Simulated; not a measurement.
```xyz
18
Lattice="6.6321 0.0000 0.0000 -3.3161 5.7436 0.0000 0.0000 0.0000 10.1676" Properties=species:S:1:pos:R:3 pbc="T T T"
Ca    0.0000    0.0000    1.6118
Ca    3.3161    1.9145    5.0010
Ca    0.0000    3.8291    8.3902
Ca    3.3161    1.9145    1.7774
Ca    0.0000    3.8291    5.1666
Ca    0.0000    0.0000    8.5558
Pd    0.0000    3.8291    1.6946
Pd    0.0000    0.0000    5.0838
Pd    3.3161    1.9145    8.4730
S     3.3161    0.0000    0.0000
S     0.0000    1.9145    3.3892
S     3.3160    3.8291    6.7784
S     1.6580    2.8718    0.0000
S    -1.6580    4.7863    3.3892
S     4.9741    0.9573    6.7784
S    -1.6580    2.8718    0.0000
S     1.6581    4.7863    3.3892
S     1.6580    0.9573    6.7784
```

Space group R-3m; a cell that goes back to a database of computed crystals (as listed there, or changed since), not necessarily the ambient phase; started from the Mg2SiNi3-166 prototype, which need not be the ambient phase.

Theory: DFT, r2SCAN+rVV10, plane waves, PAW.

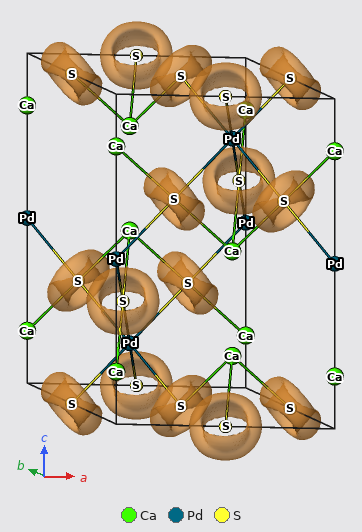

Ca2PdS3. Isosurface of the ELF at 0.85 (orange), seen slightly off an axis. Core shells and regions of very low density are left out. Sticks mark near contacts.

In a PAW calculation such maps are meaningful between the atoms, not at the nuclei.

Question: Identify the bonds, lone pairs and shells in this picture.

Answer: The surface consists of nine regions wrapped around S (the valence shell of each), counted in one cell of 18 atoms. Any copies at cell faces, edges or corners count once.

Values along some short contacts:
Pd–S (2.56 Å): the ELF peaks at about 0.80 in the valence shell of S, 0.8 Å from its nucleus, and drops to about 0.20 between the two atoms. Ca–S (2.61 Å): the ELF peaks at about 0.90 in the valence shell of S, 0.8 Å from its nucleus, and is about 0.35 at the midpoint (a closed-shell, largely ionic contact).

Run time: the r2SCAN+rVV10 single point behind this (6 atoms in its input) took 29 s of wall time on 2 threads of AMD EPYC (Zen 3), with a peak memory of 0.92 GiB. Command: `dft run input.yaml --threads 2 --pin off --max-ram 2211MiB --backend cpu --events-out ev --progress --plain --runs-dir out`. The host was shared, so the time is rough. The program was a development build.
